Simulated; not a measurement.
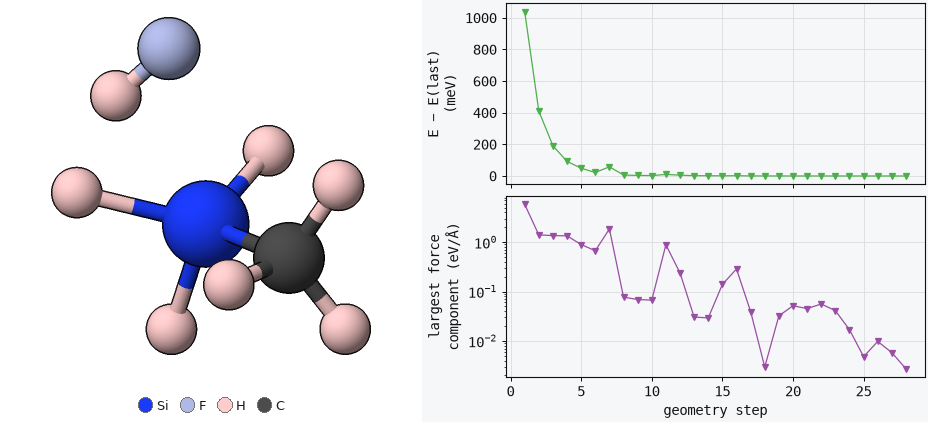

Beside the plot: the molecule at the start.

History of a geometry optimisation.

```
crystal:
  periodic: [false, false, false]
  atoms:
    - {symbol: Si, position_ang: [-0.523510, 0.114939, -0.493776]}
    - {symbol: F, position_ang: [1.587040, 0.831554, -0.834422]}
    - {symbol: H, position_ang: [-0.266244, -0.568296, -1.847513]}
    - {symbol: H, position_ang: [-1.984123, 0.322310, -0.455167]}
    - {symbol: C, position_ang: [0.076178, -0.801990, 0.997742]}
    - {symbol: H, position_ang: [0.882588, 1.358838, -0.797958]}
    - {symbol: H, position_ang: [-0.321429, 1.653677, -0.517584]}
    - {symbol: H, position_ang: [0.131048, -0.101295, 1.830581]}
    - {symbol: H, position_ang: [-0.650159, -1.561007, 1.237838]}
    - {symbol: H, position_ang: [1.068612, -1.248730, 0.880259]}
basis:
  gaussian: {orbitals: def2-TZVP}
hamiltonian: {xc: pbe0, dispersion: d4}
relax: {f_tol: 0.005, max_steps: 200}
```

Launched with:
```bash
dft run in.yaml --threads 2 --pin off --events-out ev --progress --plain --max-ram 4352MiB
```

Q: How did the optimisation end?

A: The optimisation met its thresholds at geometry 28, counting the start as the first. The energy fell by about 1000 meV from the first step to the last, with a rise at step 7. The largest force on an atom goes from about 5.8 eV/Å at the start to 2.7 × 10⁻³ eV/Å at the end.

Run time: the PBE0-D4/def2-TZVP run behind this (10 atoms in its input) took 80 s on 2 threads (processor not recorded). The program was a development build.
